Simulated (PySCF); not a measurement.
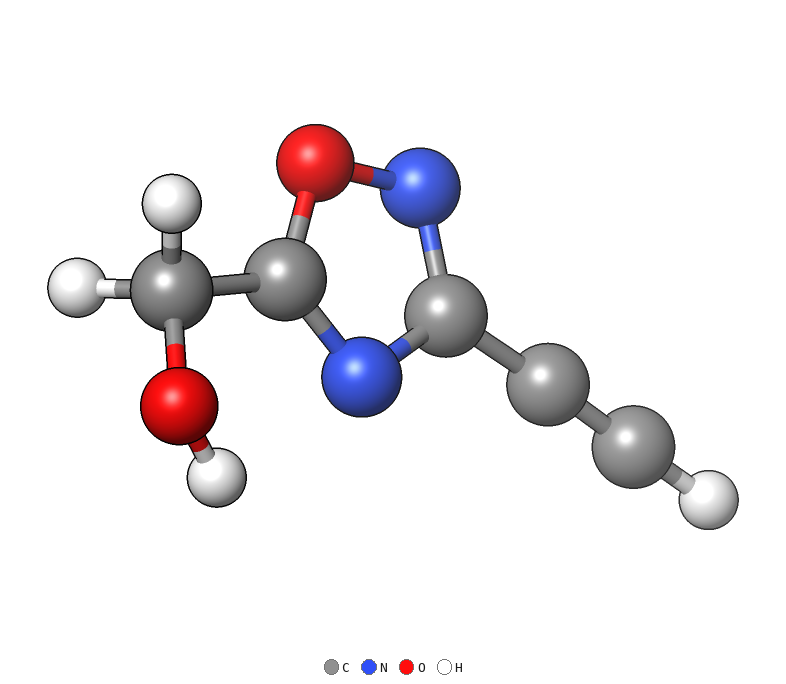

The computed structure is the end point of a GFN2-xTB optimisation. No frequency run is at hand to confirm it as a minimum. Properties computed with CAM-B3LYP/def2-SVPD, gas phase (PySCF 2.14.0). Excitations: vertical, linear response.

What does the calculation give?

The species is C₅H₄N₂O₂ (`C#Cc1noc(CO)n1`).
- dipole moment: 1.12 D
- HOMO energy (Kohn–Sham orbital): −9.44 eV
- LUMO energy (Kohn–Sham orbital): −0.52 eV
- HOMO–LUMO gap: 8.92 eV
- mean static polarisability: 77.1 bohr³
- lowest vertical singlet excitation: 5.70 eV
- its oscillator strength: 0.000
- brightest of the 8 lowest singlets: 6.76 eV
- its oscillator strength: 0.14

Run time: the TDDFT CAM-B3LYP/def2-SVPD run behind this (13 atoms in its input) took 44 s (wall time) on one thread (processor not recorded).
